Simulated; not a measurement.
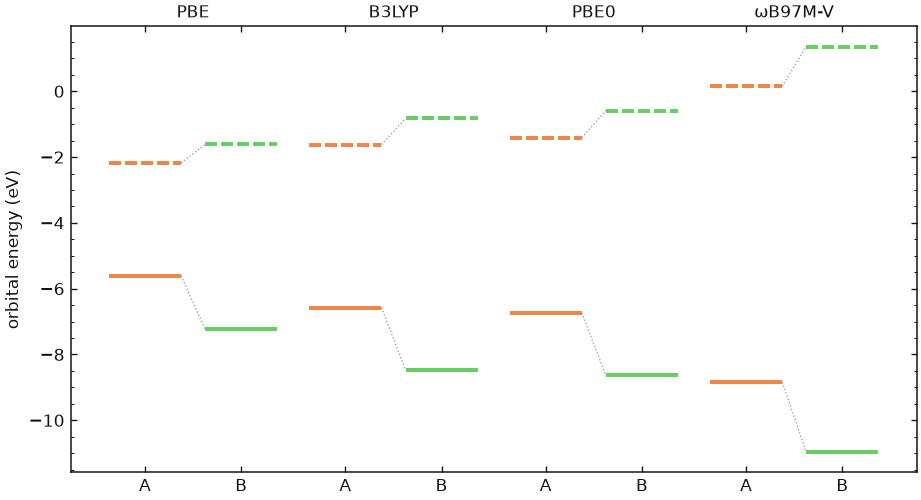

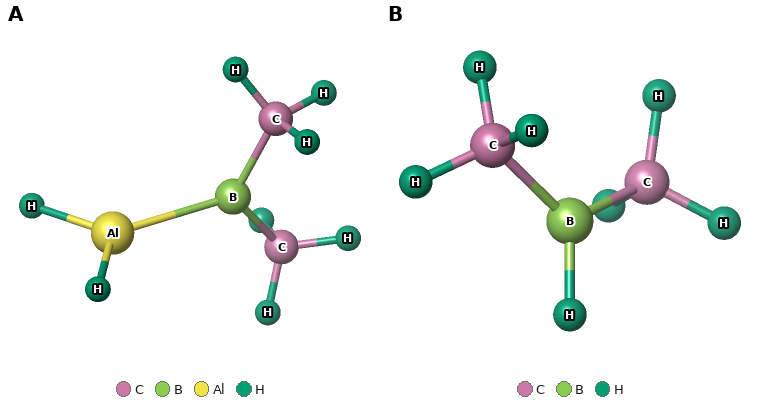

One change: A, C₂H₈AlB (SMILES C[B](C)[AlH2]), becomes B, C₂H₇B (SMILES CBC). AlH₂ on B is replaced by H. HOMO (solid) and LUMO (dashed) computed in def2-TZVPP at PBE0-D4/def2-TZVP geometries, both minima by their frequencies, gas phase. Empty levels above zero depend strongly on the basis.

> What does the change do to HOMO and LUMO?

PBE: the HOMO falls by 1.63 eV, the LUMO rises by 0.56 eV, and the separation goes from 3.43 to 5.62 eV. B3LYP: the HOMO falls by 1.90 eV, the LUMO rises by 0.79 eV, and the separation goes from 4.96 to 7.65 eV. PBE0: the HOMO falls by 1.90 eV, the LUMO rises by 0.82 eV, and the separation goes from 5.33 to 8.05 eV. ωB97M-V: the HOMO falls by 2.13 eV, the LUMO rises by 1.21 eV, and the separation goes from 8.99 to 12.33 eV.

> Do the functionals agree on the effect?

They agree on the direction for both levels; the HOMO shift lies between −2.13 and −1.63 eV and the LUMO shift between 0.56 and 1.21 eV, while the separations themselves differ by up to 6.7 eV between functionals.
